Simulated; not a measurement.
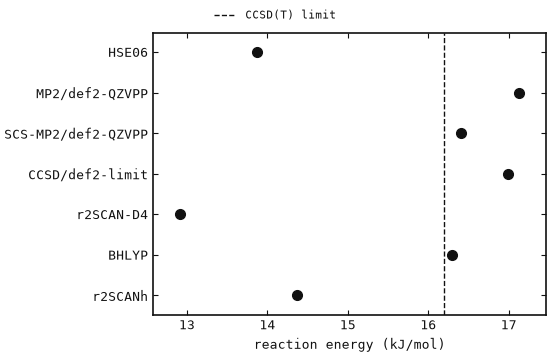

Electronic reaction energy of InN₂H₅S ([NH2][In]([NH2])[SH]) + SiNH₃OClF (N[Si](O)(F)Cl) → InNH₄SO ([NH2][In]([OH])[SH]) + SiN₂H₄ClF (N[Si](N)(F)Cl) (SMILES in brackets) at several levels (functionals in def2-TZVPP unless a basis is named), isolated molecules at PBE0-D4 triple-zeta geometries, minima by their frequencies, no zero-point or thermal terms. The line is frozen-core CCSD(T) at the basis limit (MP2 extrapolated from triple and quadruple zeta, plus CCSD(T) less MP2 in a smaller set). No dispersion term is added to HSE06, BHLYP and r2SCANh. The distance of MP2/def2-QZVPP and SCS-MP2/def2-QZVPP to the limit includes basis error. Core potentials past Kr.

What range do the values span, the line included?

From 12.9 kJ/mol (r2SCAN-D4) to 17.1 kJ/mol (MP2/def2-QZVPP).

Give the values.

```tsv
level	kJ/mol	less CCSD(T) limit
HSE06	13.9	−2.3
MP2/def2-QZVPP	17.1	0.9
SCS-MP2/def2-QZVPP	16.4	0.2
CCSD/def2-limit	17.0	0.8
r2SCAN-D4	12.9	−3.3
BHLYP	16.3	0.1
r2SCANh	14.4	−1.8
CCSD(T) limit	16.2	0.0
```

Caveats: outer-core shells are correlated without core-valence functions, which makes the correlated values less sure; spin-orbit coupling is left out, and with In it can shift these values.
